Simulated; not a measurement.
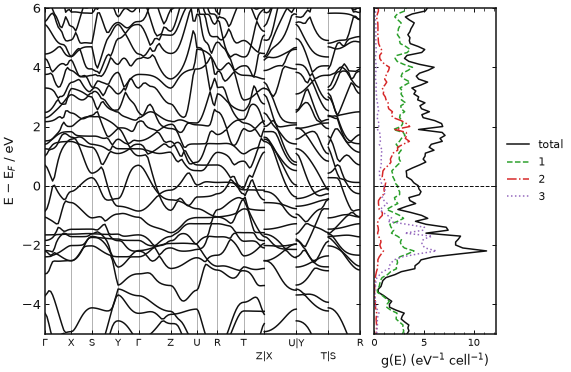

Band structure and density of states. Energies are counted from the Fermi level. The partial curves are projected on Löwdin-orthogonalised atomic shells.

System: ScGa$_{5}$Co, space group Pmm2, 7 atoms in the cell.

Computed with an electronic-structure code: DFT PBE, scalar-relativistic, plane waves, PAW, no spin polarisation, 8×6×8 k mesh, 420 eV cutoff, Gaussian smearing of 0.1 eV.

Question: Assign each number in the legend. The candidates: Co, Ga, Sc.

Answer: 1 is Ga; 2 is Sc; 3 is Co.

Question: Metal, semiconductor or insulator?

Answer: A metal: bands cross the Fermi level along this path.

The run has no spin polarisation, so a magnetic state may lie lower. The structure is an invented one, so it need not be a known or stable phase.

Time and hardware: the PBE single point behind this (7 atoms in its input) needed 2.4 min of wall time on 4 threads of Arm Neoverse V1, with a peak memory of 1.6 GiB. The host was shared, so the time is rough. The program was a development build.
